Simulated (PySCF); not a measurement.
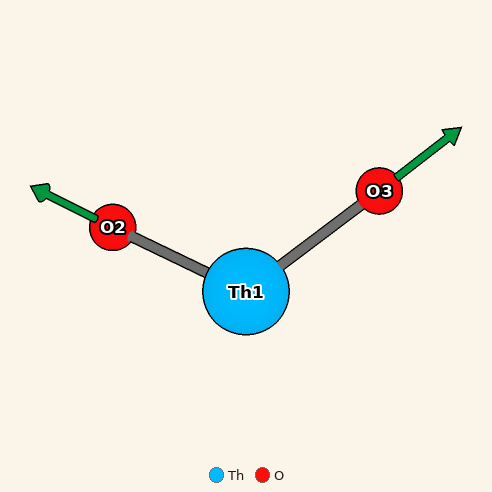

The arrows show one normal mode. Charge 0, singlet. Harmonic vibrations computed with RKS-based PBE0, Th Stuttgart RSC 1997 with ECP60, O def2-SVP; scalar-relativistic core potentials; density fitting (PySCF 2.14.0) at a stationary point of the same level.

### What kind of motion is it?

Mostly in-phase stretching of 2 Th–O bonds.

### Estimate its harmonic wavenumber.

845 cm⁻¹, symmetry a1 in C2v, infrared intensity 124 km/mol; it is mode 3 of 3 counted from the lowest.

The search tried a few shapes and spins; others may lie lower.

The PySCF run behind this (3 atoms in its input) took 23 s (wall time) on 4 threads (processor not recorded).
